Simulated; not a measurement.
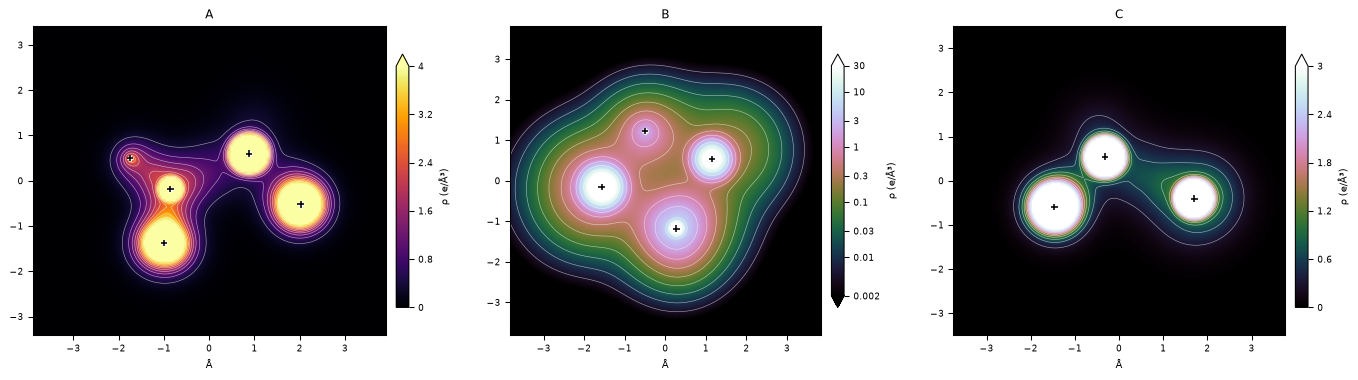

The electron density of 3 systems, each on a plane through atoms (crosses mark nuclei in the plane).

Computed with an electronic-structure code, isolated molecule in a Gaussian basis; Kohn-Sham density functional theory, functional PBE0.

System 1: CHF$_{3}$OSi (SMILES O=C[Si](F)(F)F), the plane of atoms O5, C1 and Si6. Geometry: PBE0-D3(BJ)/def2-SVP.

```xyz
7

C    -0.0860   -1.3456   -0.2044
F     0.0147    0.9324    1.5577
F    -0.4136    1.4206   -0.9432
F    -2.2974    0.3782    0.5106
O    -0.8361   -2.2840   -0.2681
Si   -0.7255    0.3939    0.2446
H     1.0123   -1.4694   -0.4082
```

System 2: F$_{2}$H$_{2}$PSi (SMILES F[SiH](F)[PH]) (doublet), the plane of atoms F1, Si4 and P3. Geometry: PBE0-D3(BJ)/def2-SVP.

```xyz
6

F     0.7128   -0.0693   -0.7275
F     1.3478   -0.8532   -3.1167
P    -1.6913   -1.3100   -2.3983
Si    0.4705   -1.2381   -1.8173
H     1.0067   -2.5039   -1.2585
H    -2.0276   -1.6240   -1.0388
```

System 3: AlGeH$_{6}$N, the plane of atoms N3, Ge2 and H4. Geometry: B3LYP/6-31G*.

```xyz
9

Al   -1.2476    0.2398   -1.3359
Ge   -3.4173    0.1601    0.4562
N    -1.3529    0.5927    0.5653
H    -3.0291    0.0346   -1.2446
H    -1.0718    1.5845   -2.1603
H    -0.5597   -1.1489   -1.6640
H    -0.8736   -0.0455    1.1960
H    -1.1916    1.5448    0.8851
H    -3.0509   -1.3966    0.5870
```

### Which map belongs to which system?

Panel A is system 1, CHF$_{3}$OSi: the plane holds C, F, O, Si and H. C–O (1.20 Å): the density is about 3.4 e/Å³ at the midpoint. Panel B is system 3, AlGeH$_{6}$N: the plane holds Al, Ge, N and H. Al–N (1.94 Å): ρ at the midpoint is about 0.63 e/Å³. Panel C is system 2, F$_{2}$H$_{2}$PSi: the plane holds F, P and Si. Si–F (1.62 Å): ρ is about 1.1 e/Å³ halfway.

Time and hardware: 3 timed runs behind this (inputs of 6 to 9 atoms) took 24 to 32 s of wall time each, on one thread of AMD EPYC (Zen 3). Launch command: `dft run input.yaml --threads 1 --pin off --max-ram 2610MiB --events-out events.jsonl --progress --plain --runs-dir runs`. The hosts were shared, and the program was a development build.
